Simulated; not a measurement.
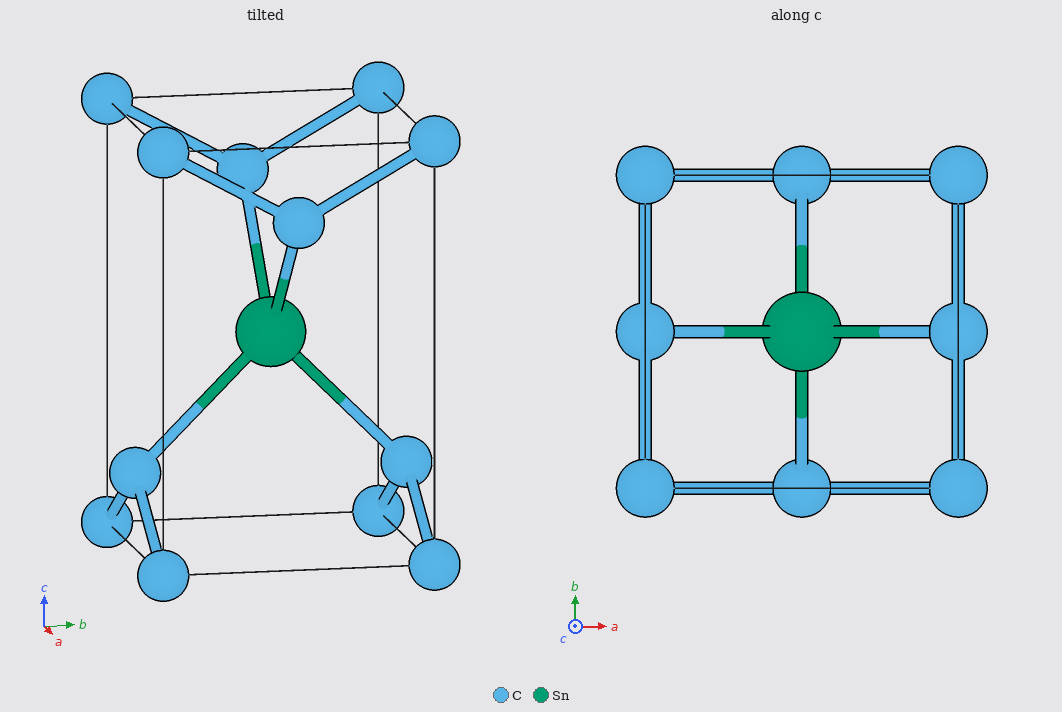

View slightly off an axis and along the c axis, drawn as a ball-and-stick model. The edges of the conventional unit cell are marked.

SnC3, space group P-4m2 (No. 115), a = 2.979 Å, b = 2.979 Å, c = 4.644 Å, α = 90.00°, β = 90.00°, γ = 90.00°. The structure comes from a structure type filled with these elements by a generator (whether the compound takes this form wasn't checked). Earlier steps of the study may have refined or changed the cell and positions. The program was used for an electronic-structure calculation on it.

This one geometry was computed with an electronic-structure code (DFT, plane waves, PAW) at five levels of theory: r2SCAN, PBE0, HSE06, PBE and PBE with spin-orbit coupling. It was relaxed beforehand with r2SCAN.

### Which level gives the highest pressure at this volume, and what does that say about its equilibrium volume?

Highest: PBE (2.7 GPa) and PBE with spin-orbit coupling (2.5 GPa), which points to the largest equilibrium volume. Lowest, with the smallest volume: PBE0 (-4.1 GPa) and HSE06 (-3.9 GPa). Levels within 0.5 GPa of each other can't be told apart.

### How does the band gap change with the level of theory?

PBE with spin-orbit coupling: a gap of 0.32 eV, indirect; PBE: a gap of 0.34 eV, indirect; r2SCAN: a gap of 0.40 eV, indirect; HSE06: a gap of 1.13 eV, indirect; PBE0: a gap of 1.84 eV, indirect.

### Collect the results in a table.

| level | cutoff (eV) | k-mesh of the run's cell | gap (eV) | pressure (GPa) |
| --- | --- | --- | --- | --- |
| r2SCAN | 500 | 8×8×6 | 0.40 | 0.0 |
| PBE0 | 420 | 6×6×4 | 1.84 | -4.1 |
| HSE06 | 420 | 6×6×4 | 1.13 | -3.9 |
| PBE | 420 | 8×8×6 | 0.34 | 2.7 |
| PBE with spin-orbit coupling | 420 | 8×8×6 | 0.32 | 2.5 |

Gaps are taken on the k-mesh, the band path or extra points of each run.

Time and hardware: 5 timed runs behind this (inputs of 4 atoms) took 2.6 to 47 s of wall time each (median 7.7 s), on 2 threads of Intel Xeon 6975P-C (Granite Rapids). For example: PBE band structure, 2.6 s; r2SCAN single point, 3.8 s; PBE0 single point, 35 s; HSE06 single point, 47 s. Launch command: `dft run input.yaml --threads 2 --pin off --max-ram 2211MiB --backend cpu --events-out ev --progress --plain --runs-dir out`. The times give a sense of scale, and aren't a controlled comparison. The hosts were shared with other jobs. The program was a development build.
